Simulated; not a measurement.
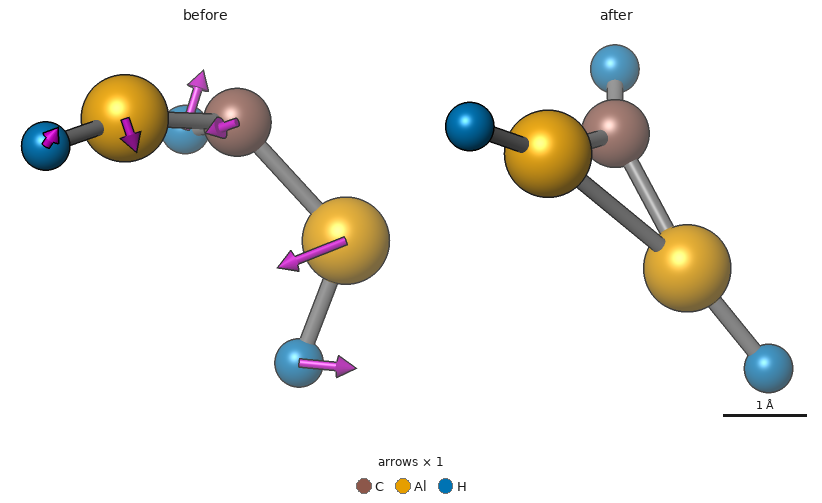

The structure of CH$_{3}$Al$_{2}$ (multiplicity 2) before (left) and after (right) a relaxation, at one scale. The purple arrows give the displacements, at their true length.

The picture is a ball-and-stick view, seen from a free direction.

Theory: UKS PBE-D4/def2-SVP. Settings: force threshold 0.03 eV/Å; at most 250 steps.

Q: What changed between the two?

A: The atom that moves furthest after the best rigid fit is an Al atom (0.92 Å). Largest moves by element: Al 0.92 Å, H 0.77 Å, C 0.48 Å. Among the contacts that change: Al–Al 3.442 → 2.589 Å, Al–C 1.981 → 1.855 Å, Al–C 1.944 → 1.858 Å, Al–H 1.520 → 1.601 Å. Bond angles that change, for instance: C–Al–H 116.8° → 156.1°, Al–C–Al 122.5° → 88.4°, Al–C–H 102.4° → 136.3°. After 13 geometry steps the energy has fallen by 120.0 kJ/mol. The largest force component goes from 3.5 to 0.03 eV/Å.

The run behind this (6 atoms in its input) took 19 s of wall time on 2 threads of Arm Neoverse V2. Launch command: `dft run in.yaml --threads 2 --pin off --events-out ev --progress --plain --max-ram 4352MiB`. The host was shared, and the program was a development build.
